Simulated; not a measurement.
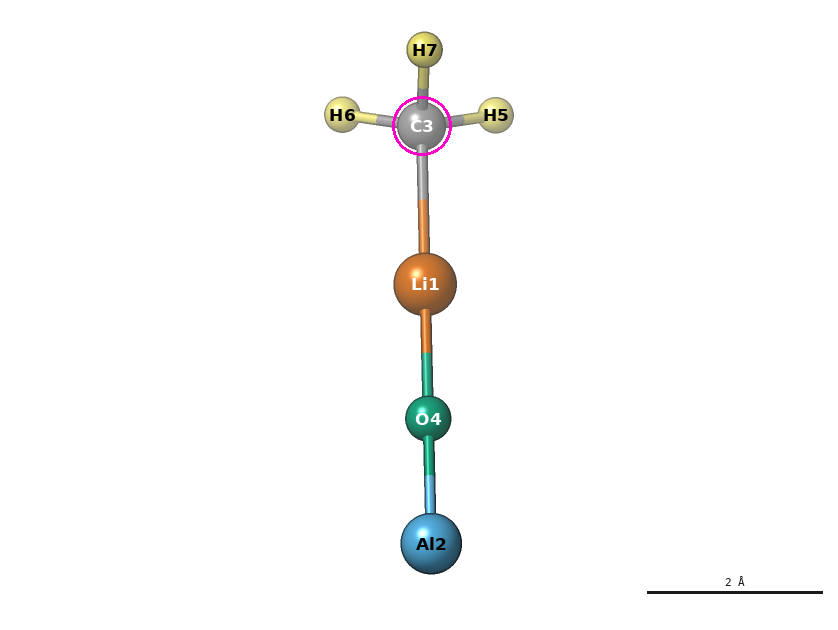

Orthographic view. Atoms fade into the background with distance from the viewer. Charge −1, singlet. Computed geometry: PBE0-D4/def2-TZVPD optimisation. No frequency run is at hand to confirm it as a minimum.

Question: Name the neighbours of the circled atom.

Answer: The circled atom is C3; it is bonded to Li1, H5, H6, H7.

Question: Which atom is nearest the viewer?

Answer: Al2, 2.0 Å in front of the mean position.

Question: Of C3 and H7, which is nearer the viewer?

Answer: H7; the bond to C3 points away from the viewer, so it looks shorter than its 1.10 Å.

Question: What is the shortest path along bonds from the circled atom to Al2?

Answer: C3–Li1–O4–Al2, 3 bonds; through space the two are 5.49 Å apart.

Timing: the PBE0-D4/def2-TZVPD run behind this (7 atoms in its input) took 16 s (wall time) on 2 threads of Intel Xeon 6975P-C. The host was shared, and the program was a development build.
